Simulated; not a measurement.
# Scatterers in a linear Hf chain, part 2 of 5

Aim: how strongly do single defects scatter electrons in this chain?

DFT PBE, plane waves, PAW; relaxation of a chain's period (the session's first sound run).

So far. Step 2 (The relaxed wire): The cell's length comes to 2.600 Å with an absolute moment of 0.17 μB a cell. That is -20 % against the start, more than a small adjustment.

## (3) The wire at its relaxed period

This step: DFT PBE, plane waves, PAW; channels and complex bands of a perfect chain.

At the relaxed period the Bloch states of the perfect chain are found at each energy: those that move forward count the open channels, and those that decay describe how a disturbance dies away inside the wire itself. An energy step of 0.035 eV is under the 0.039 eV that the program asks for its thermal average at 300 K.

File input.yaml:

```yaml
crystal:
  lattice:
    - [7.5, 0.0, 0.0]
    - [0.0, 7.5, 0.0]
    - [0.0, 0.0, 2.6002425072]
  atoms:
    - { symbol: Hf, position: [0.5, 0.5, 0.0], spin: 0.06 }
magnetization:
  spin_polarized: true
kpoints:
  mp_grid: { grid: [1, 1, 31] }
scf:
  occupations: { method: fermi_dirac, width: 0.05 }
hamiltonian:
  xc: pbe
output:
  transmission:
    e_range: [-2, 2]
    de: 0.035
    kmesh: [1, 1]
    reduced_basis: true
    leads: [[0, 0]]
```

On the command line:

```sh
$ dft run input.yaml --threads 4 --pin off --max-ram 8192MiB --backend cpu --events-out ev --progress --plain --runs-dir out
```

Numbers of over 12 decimals in the logs are rounded to 6 here.

The log of the run:

```text
[...]
Crystal: 1 atoms, lattice volume = 146.264 Å³
Basis set: ecut = 420 eV, 2873 PW (Γ)
Bands: 18, of which v1, the nominal top of the filled ones, is band 13 counted from 1 (12 counted from 0)
Symmetry: 16 space group operations
[...]
k-points: 16 of 31
[...]
Starting moments: Σ|m| = 0.06 μB on 1 of 1 site
[...]
SCF iter   1: F=—  HF=-15717.082334 eV  |F-HF|=—  |Δ(HF+E_count)|=         —  Δρ=1.50e-2 (↑1.49e-2 ↓1.50e-2)  dr2=2.18e0  dr2_m=1.96e-4  M=0.026 μB ∫|m|=0.026 μB  β_m=0.30  ethr=3.10e-3  ⟨swp⟩=5.8  Hψ=2569  notcnv=0
[...]
SCF iter  18: F=-15717.178241 eV  HF=-15717.178241 eV  |F-HF|=5.46e-12  |Δ(HF+E_count)|=  1.13e-10  Δρ=3.53e-8 (↑2.97e-8 ↓3.53e-8)  dr2=2.69e-13  dr2_m=1.38e-12  M=0.215 μB ∫|m|=0.215 μB  ethr=1.00e-12  ⟨swp⟩=2.2  Hψ=1517  notcnv=0
SCF 1 converged in 18 iterations: F = -15717.178241 eV  dr2 = 2.69e-13
[...]
the search or the solves at the SCF's close seem to have found levels that the self-consistency loop had missed (the run counts 2). By its estimate they hold under 1e-12 electrons; where the run keeps them, the occupations were computed again with them
transmission: 8 of 48 steps passed
transmission: 12 of 48 steps passed
[...]
transmission: 48 of 48 steps passed
SCF converged after 18 iterations
Magnetization: 0.2151 μB (13.1075 up, 12.8925 down)
Absolute magnetization: 0.2160 μB (∫|ρ↑−ρ↓|, with the PAW one-centre terms)
[...]
Per-site moments (μB) at R_I (Å): [(0.076378, 1.072600)]
Free energy (F): -15717.178241 eV
[...]
Internal energy: -15717.156991 eV  (E = F + TS)
E sigma→0 (E₀):  -15717.167616 eV
Entropy (-TS):   -0.021250 eV (-21.250 meV/atom)
Fermi energy:    0.353833 eV
[...]
--- Band table (eV; the first three rows and the last of 32) ---
  k-point 0 ↑: bands = [... 9 lower, -12.1562, -11.9464, -3.5720, -0.7210, 0.2671, 0.4974, 1.4653, 1.4653, ... 1 higher]
  k-point 1 ↑: bands = [... 9 lower, -12.1549, -11.9497, -3.5144, -0.6790, 0.2839, 0.5136, 1.4603, 1.4603, ... 1 higher]
  k-point 2 ↑: bands = [... 9 lower, -12.1510, -11.9592, -3.3461, -0.5508, 0.3339, 0.5619, 1.4415, 1.4415, ... 1 higher]
  k-point 15 ↓: bands = [... 9 lower, -11.9997, -11.9997, -1.0035, -1.0035, 2.0063, 2.6561, 2.6995, 3.9509, ... 1 higher]
--- Transmission ---
  basis      : 497 plane waves across, 4 finite elements along
  points     : 1, standing for a mesh of 1 x 1
  filling    : by the input's occupations and mesh, since the crystals that have channels conduct as metals do. If one of these is a semiconductor, that mesh has misplaced its level
  energies   : 115 from -2.000000 to 1.990000 eV about the Fermi level, 0.035000 eV apart; the leads are filled to 0.000000 eV, and channels, transmission and decay are at -0.005000 eV
  crystal 0  : Hf1, at the sites [0, 0], period 2.6002 Å: whole cells are its period
    offset         : up to 0.0000 Å between an atom of the period and one for which it stands
    filled         : 11.8 meV over the level at which it is neutral
    channels       : 5.000000e0 up, 4.000000e0 down
    conductance    : 6.1811e14 S/m² at 300 K; may be off by some 0.0 % by where its bands' edges are placed, 0.2 % from the distance to neutral
```

It took 14 s on 4 threads of AMD EPYC 9R45, shared host; peak memory 0.64 GiB.

This step gave:

```yaml
energy_at_zero_smearing: -15717.1676 eV
total_moment: 0.2151 μB
absolute_moment: 0.2160 μB
channels_at_the_energy_nearest_the_fermi_level_spin_up: 5
channels_at_the_energy_nearest_the_fermi_level_spin_down: 4
conductance_of_the_lead_as_this_run_defines_it: 4.487 G₀
band_gap: 0 eV
```

The open channels of the lead by energy, zero at the Fermi level:

| energy (eV) | spin up | spin down |
| --- | --- | --- |
| -2.0000 | 1 | 1 |
| -1.7550 | 1 | 1 |
| -1.5100 | 1 | 1 |
| -1.2650 | 3 | 3 |
| -0.9850 | 4 | 3 |
| -0.7400 | 4 | 4 |
| -0.4950 | 4 | 4 |
| -0.2500 | 4 | 4 |
| -0.0050 | 5 | 4 |
| 0.2400 | 6 | 6 |
| 0.4850 | 6 | 6 |
| 0.7650 | 6 | 6 |
| 1.0100 | 6 | 6 |
| 1.2550 | 4 | 4 |
| 1.5000 | 4 | 4 |
| 1.7450 | 3 | 3 |

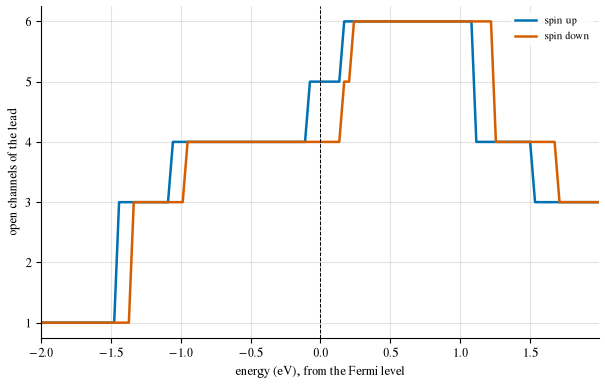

Open channels of the lead, plotted against energy.

Spin up; the slowest values at each energy, most degenerate partners merged, listed up to 1.5 1/Å. Im kz of the slowest decaying states against energy, zero at the Fermi level:

```csv
energy (eV),decay 1 (Å⁻¹),decay 2 (Å⁻¹),decay 3 (Å⁻¹),decay 4 (Å⁻¹)
-2.0000,0.320,0.386,0.792,0.846
-1.7550,0.240,0.326,0.743,0.800
-1.5100,0.110,0.257,0.690,0.750
-1.2650,0.168,0.631,0.696,0.975
-0.9850,0.555,0.628,0.932,1.05
-0.7400,0.476,0.559,0.893,1.02
-0.4950,0.379,0.479,0.851,0.990
-0.2500,0.242,0.379,0.806,0.957
-0.0050,0.235,0.758,0.922,1.14
0.2400,0.703,0.886,1.11,1.24
0.4850,0.641,0.848,1.08,1.22
0.7650,0.552,0.803,1.04,1.19
1.0100,0.431,0.761,1.01,1.16
1.2550,0.296,0.716,0.971,1.13
1.5000,0.342,0.669,0.934,1.10
1.7450,0.0949,0.361,0.617,0.896
```

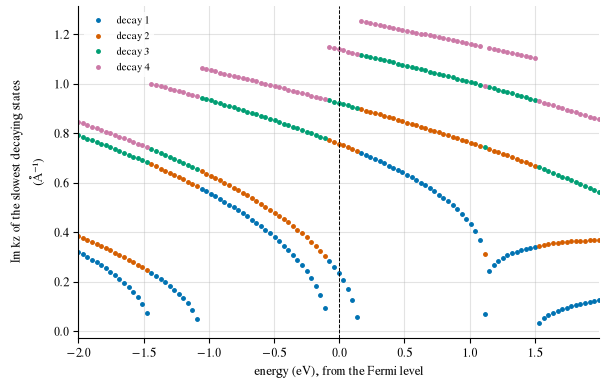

Im kz of the slowest decaying states, plotted against energy.

Spin down; the slowest values at each energy, most degenerate partners merged, listed up to 1.5 1/Å. The Im kz of the slowest decaying states by energy, zero at the Fermi level:

```csv
energy (eV),decay 1 (Å⁻¹),decay 2 (Å⁻¹),decay 3 (Å⁻¹),decay 4 (Å⁻¹)
-2.000,0.341,0.415,0.832,0.856
-1.510,0.165,0.293,0.737,0.763
-0.985,0.0536,0.616,0.643,0.949
-0.495,0.469,0.500,0.870,0.997
-0.005,0.228,0.280,0.780,0.930
0.485,0.671,0.857,1.09,1.23
1.010,0.498,0.770,1.02,1.17
1.500,0.324,0.679,0.949,1.11
```

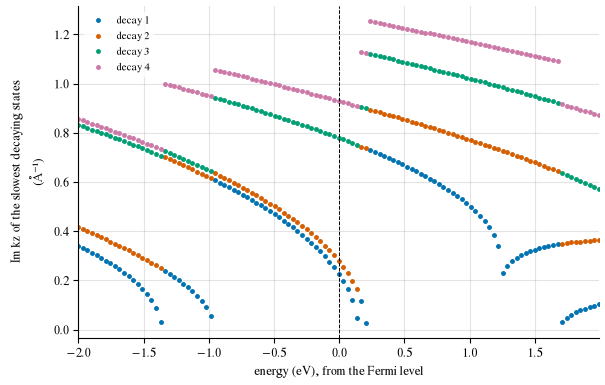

Im kz of the slowest decaying states, plotted against energy.

By hand: the program gives 6.1811 × 10^14 S/m² over the cell's cross-section of 56.25 Å² = 5.625 × 10^-19 m², so one cell conducts 3.477 × 10^-4 S. Divided by G0 = 2e²/h = 7.748 × 10^-5 S this is 4.49 G0, a resistance of 2.88 kΩ.

At the computed energy nearest the Fermi level there are 5 spin-up and 4 spin-down channels, and the thermal average gives 4.49 G₀.

## (4) Transmission, 12 atoms

This step: DFT PBE, plane waves, PAW; transmission of a junction in a chain.

System of this step: linear Hf chain, one atom moved sideways, not relaxed. The cell holds 12 atoms: 12 Hf. Its edges and angles: a = 7.500 Å, b = 7.500 Å, c = 31.203 Å, α = 90.0°, β = 90.0°, γ = 90.0°. Regions: held atoms, 8 atoms (8 Hf); free atoms, 4 atoms (4 Hf). Vacuum lies along a and b. The structure's axis is c.

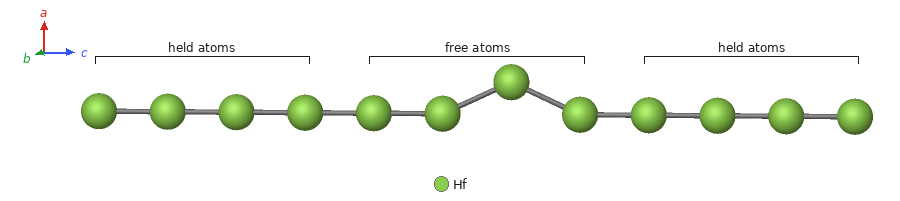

The cell of this step (hafnium green).

The cell is now read as a scatterer between two semi-infinite leads, named by two sites one period apart. The scattering states in its self-consistent potential are matched to the leads' states at each energy. One point across is taken, as for a wire in vacuum.

File input.yaml:

```yaml
crystal:
  lattice:
    - [7.5, 0.0, 0.0]
    - [0.0, 7.5, 0.0]
    - [0.0, 0.0, 31.2029100866]
  atoms:
    - { symbol: Hf, position: [0.5, 0.5, 0.0], spin: 0.06 }
    - { symbol: Hf, position: [0.5, 0.5, 0.083333333], spin: 0.06 }
    - { symbol: Hf, position: [0.5, 0.5, 0.166666667], spin: 0.06 }
    - { symbol: Hf, position: [0.5, 0.5, 0.25], spin: 0.06 }
    - { symbol: Hf, position: [0.5, 0.5, 0.333333333], spin: 0.06 }
    - { symbol: Hf, position: [0.5, 0.5, 0.416666667], spin: 0.06 }
    - { symbol: Hf, position: [0.66, 0.5, 0.5], spin: 0.06 }
    - { symbol: Hf, position: [0.5, 0.5, 0.583333333], spin: 0.06 }
    - { symbol: Hf, position: [0.5, 0.5, 0.666666667], spin: 0.06 }
    - { symbol: Hf, position: [0.5, 0.5, 0.75], spin: 0.06 }
    - { symbol: Hf, position: [0.5, 0.5, 0.833333333], spin: 0.06 }
    - { symbol: Hf, position: [0.5, 0.5, 0.916666667], spin: 0.06 }
magnetization:
  spin_polarized: true
kpoints:
  mp_grid: { grid: [1, 1, 4] }
scf:
  occupations: { method: fermi_dirac, width: 0.05 }
hamiltonian:
  xc: pbe
output:
  transmission:
    e_range: [-2, 2]
    de: 0.035
    kmesh: [1, 1]
    reduced_basis: true
    leads: [[11, 0]]
  dos: { projected: true, e_range: [-4, 3] }
  write_potential: true
  write_density: true
  volumetric_format: npy
  elf: true
```

The log of the run:

```text
[...]
Crystal: 12 atoms, lattice volume = 1755.164 Å³
Basis set: ecut = 420 eV, 34361 PW (Γ)
Bands: 188, of which v1, the nominal top of the filled ones, is band 156 counted from 1 (155 counted from 0)
Symmetry: 4 space group operations
[...]
k-points: 3 of 4
[...]
Starting moments: Σ|m| = 0.72 μB on 12 of 12 sites
[...]
SCF iter   1: F=—  HF=-188605.018137 eV  |F-HF|=—  |Δ(HF+E_count)|=         —  Δρ=1.47e-2 (↑1.45e-2 ↓1.47e-2)  dr2=2.67e1  dr2_m=2.82e-3  M=0.244 μB ∫|m|=0.245 μB  β_m=0.30  ethr=3.10e-3  ⟨swp⟩=6.3  Hψ=4046  notcnv=0
[...]
SCF iter  40: F=-188605.953440 eV  HF=-188605.953440 eV  |F-HF|=3.49e-10  |Δ(HF+E_count)|=   1.71e-8  Δρ=2.14e-7 (↑2.14e-7 ↓2.14e-7)  dr2=2.20e-9  dr2_m=6.09e-10  M=3.430 μB ∫|m|=4.708 μB  ethr=1.00e-12  ⟨swp⟩=4.0  Hψ=3300  notcnv=0
SCF 1 converged in 40 iterations: F = -188605.953440 eV  dr2 = 2.20e-9
[...]
transmission: 80 of 480 steps passed
transmission: 120 of 480 steps passed
[...]
transmission: 480 of 480 steps passed
WARN: The output density's exchange-correlation potential varies sharply where the density is thin. Do not read a vacuum level from v_tot or v_xc, or from such a field of the output density. On a cell that repeats whose density bears no net charge and no dipole along the vacuum's axis use v_es (v_loc + v_h of the components); under efield.dipole_correction with no amplitude use v_es + v_field, which holds any externa [...]
SCF converged after 40 iterations
Magnetization: 3.4295 μB (157.7148 up, 154.2852 down)
Absolute magnetization: 4.7400 μB (∫|ρ↑−ρ↓|, with the PAW one-centre terms)
[...]
Per-site moments (μB) at R_I (Å): [(-0.00498044, 1.072600), (0.131036, 1.072600), (0.036601, 1.072600), (0.078938, 1.072600), (-0.015783, 1.072600), (0.116301, 1.072600), (0.723871, 1.181311), (0.116301, 1.072600), (-0.015783, 1.072600), (0.078938, 1.072600), (0.036601, 1.072600), (0.131036, 1.072600)]
Free energy (F): -188605.953440 eV
[...]
Internal energy: -188605.709384 eV  (E = F + TS)
E sigma→0 (E₀):  -188605.831412 eV
Entropy (-TS):   -0.244055 eV (-20.338 meV/atom)
Fermi energy:    0.364023 eV
[...]
--- Band table (eV; the first three rows and the last of 6) ---
  k-point 0 ↑: bands = [... 152 lower, -0.0838, -0.0037, 0.0740, 0.2196, 0.2649, 0.3253, 0.3902, 0.4307, ... 28 higher]
  k-point 1 ↑: bands = [... 152 lower, -0.0538, 0.0959, 0.1580, 0.2131, 0.3011, 0.3369, 0.4179, 0.4910, ... 28 higher]
  k-point 2 ↑: bands = [... 152 lower, -0.0078, 0.0225, 0.2237, 0.3182, 0.3194, 0.3761, 0.4631, 0.5114, ... 28 higher]
  k-point 2 ↓: bands = [... 152 lower, 0.1179, 0.4544, 0.4650, 0.4959, 0.5386, 0.5911, 0.6182, 0.6541, ... 28 higher]
--- Transmission ---
  basis      : 497 plane waves across, 40 finite elements along
  points     : 1, standing for a mesh of 1 x 1
[...]
crystal 0  : Hf1, at the sites [11, 0], period 2.6002 Å, over 28.60 Å; its Hamiltonian steps by up to 85.9 meV: too much for a lead, lay more layers or, if its atoms are ordered, name the step of that order
[...]
filled         : 14.3 meV under the level at which it is neutral
    channels       : 5.000000e0 up, 4.000000e0 down
[...]
junction   : crystal 0 to crystal 0, 0.60 to 29.20 Å
    transmission   : 2.891253e0 up, 2.159177e0 down
    error estimate : 6.934503e-4 up, 4.953947e-4 down from the reduction of the transverse basis, at the most 9.355511e-3 at 1.185000 eV
    conductance    : 3.4860e14 S/m² at 300 K (3.4926e14 on every other energy)
    error estimate : 0.2 % from the energy spacing and 0.0 % from band edges of the leads and from resonances (wavevectors taken as independent; lower de), 0.0 % from the reduction of the transverse basis, 14.8 % from the steps of its leads' Hamiltonians or their offsets (lay more layers), 1.3 % from the distance to neutral
    resistance     : 1.2180e-3 Ω µm² beyond half of each lead's own
```

Wall time 2.8 min (4 threads); peak memory 5.5 GiB; 10 min of CPU time.

Numbers from this step:

```
energy at zero smearing                                       : -188605.8314 eV
total moment                                                  : 3.430 μB
absolute moment                                               : 4.740 μB
transmission at the energy nearest the Fermi level, spin up   : 2.891
transmission at the energy nearest the Fermi level, spin down : 2.159
step of the lead's Hamiltonian                                : 85.9 meV
conductance of the junction                                   : 2.531 G₀
```

Transmission against energy, zero at the Fermi level:

```csv
energy (eV),spin up,spin down
-2.0000,0.968,0.914
-1.7550,1.000,0.953
-1.5100,0.983,0.995
-1.2650,1.04,1.02
-0.9850,1.84,1.08
-0.7400,3.01,1.26
-0.5650,3.73,1.47
-0.4950,3.68,1.55
-0.2500,3.26,1.80
-0.0050,2.89,2.16
0.2400,3.78,3.68
0.4850,4.11,3.97
0.6600,4.24,4.21
0.7650,3.97,4.22
0.9050,3.51,4.30
1.0100,3.38,4.22
1.2550,2.89,2.88
1.5000,1.62,2.55
1.7450,1.30,2.79
```

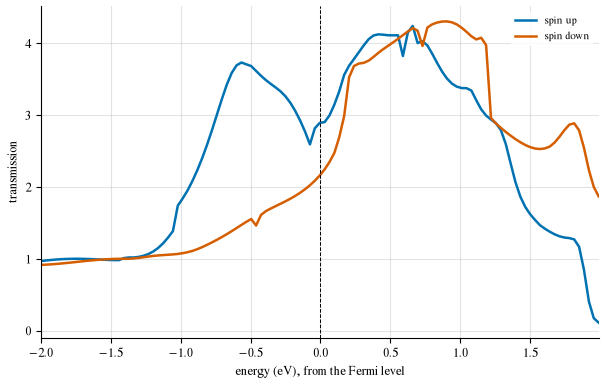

Transmission, plotted against energy.

Table of open channels of the lead by energy, zero at the Fermi level:

```csv
energy (eV),spin up,spin down
-2.000,1,1
-1.510,1,1
-0.985,4,4
-0.495,4,4
-0.005,5,4
0.485,6,6
1.010,6,6
1.500,4,4
```

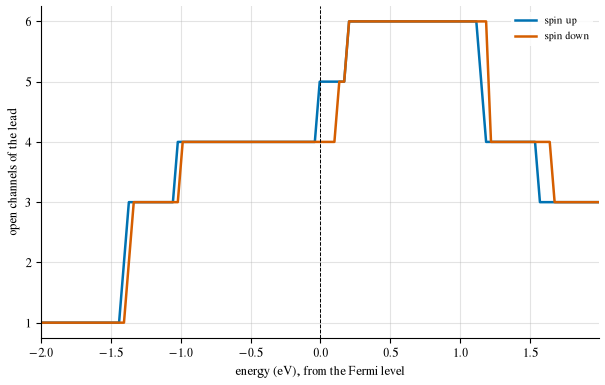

Open channels of the lead against energy.

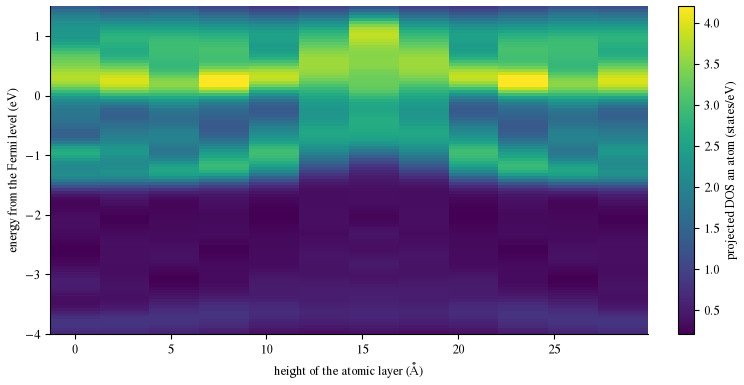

Projected DOS an atom over height of the atomic layer and energy from the Fermi level. Layers: Hf Hf Hf Hf Hf Hf Hf Hf Hf Hf Hf Hf (hydrogen named only where alone); broadened by a Gaussian of 0.15 eV, since few k-points sample the long cell.

Site moment by atom:

```
atom  site moment (μB)
 Hf1            -0.005
 Hf2             0.131
 Hf3             0.037
 Hf4             0.079
 Hf5            -0.016
 Hf6             0.116
 Hf7             0.724
 Hf8             0.116
 Hf9            -0.016
Hf10             0.079
Hf11             0.037
Hf12             0.131
```

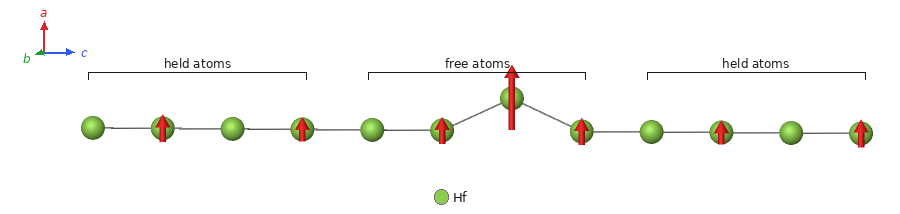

Site moment as arrows, the longest 0.724 μB. Up and down stand for the sign. Arrows give size and sign along the axis of quantisation, drawn up and down the page. Each arrow also spans its atom, so small moments look longer than they are.

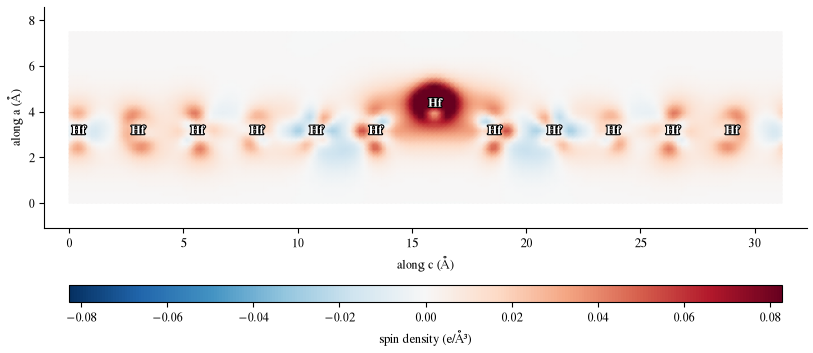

Spin density in the ca plane at fractional y = 0.500, with atoms of Hf within 0.2 Å of it.

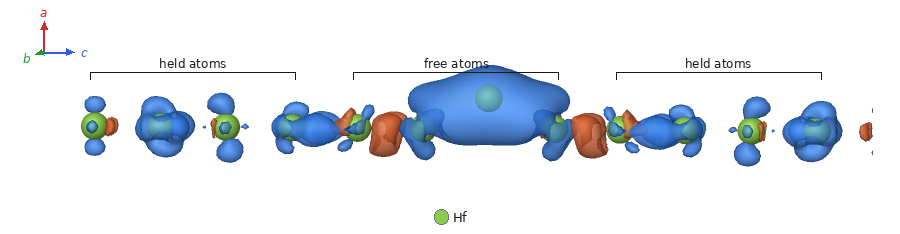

Surfaces of spin density = ±0.016 e/Å³, which hold about 50 % of the integral of its size. The two colours are the two signs.

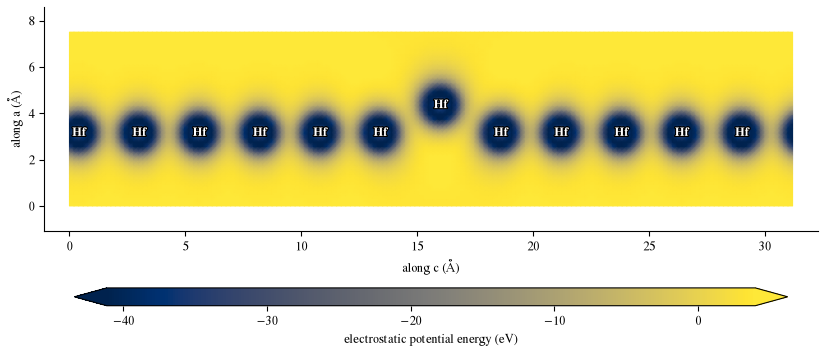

Electrostatic potential energy in the ca plane at fractional y = 0.500, with atoms of Hf within 0.2 Å of it. With pseudopotentials it is smooth inside the atoms' cores, unlike the true potential.

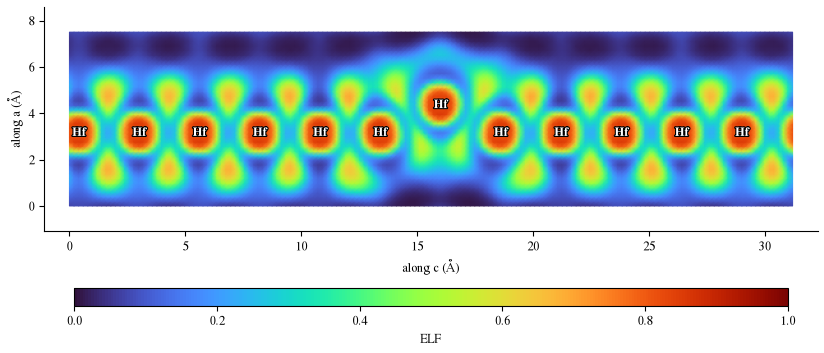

ELF in the ca plane at fractional y = 0.500, with atoms of Hf within 0.2 Å of it. It is the smooth field of the valence electrons, not physical close to the nuclei.

By hand: the program gives 3.4860 × 10^14 S/m² over the cell's cross-section of 56.25 Å² = 5.625 × 10^-19 m², so one cell conducts 1.961 × 10^-4 S. Divided by G0 = 2e²/h = 7.748 × 10^-5 S this is 2.53 G0, a resistance of 5.10 kΩ.

The conductance is 2.53 G₀, with 5 spin-up and 4 spin-down channels open in the lead. The lead's Hamiltonian steps by 85.9 meV, which the program calls too much for a lead. The largest term of the program's error estimate is 15 %.

(Continued in part 3 of 5.)

[Logs are printed without paths, hosts, clocks, repeated set-up lines and the standing remarks that a program may print on its own settings, such as how far it seeks lower states.]

[Hosts, paths, dates, database ids (printed as entryN), source tags and the programs' standing remarks are cut or masked in the printed files.]
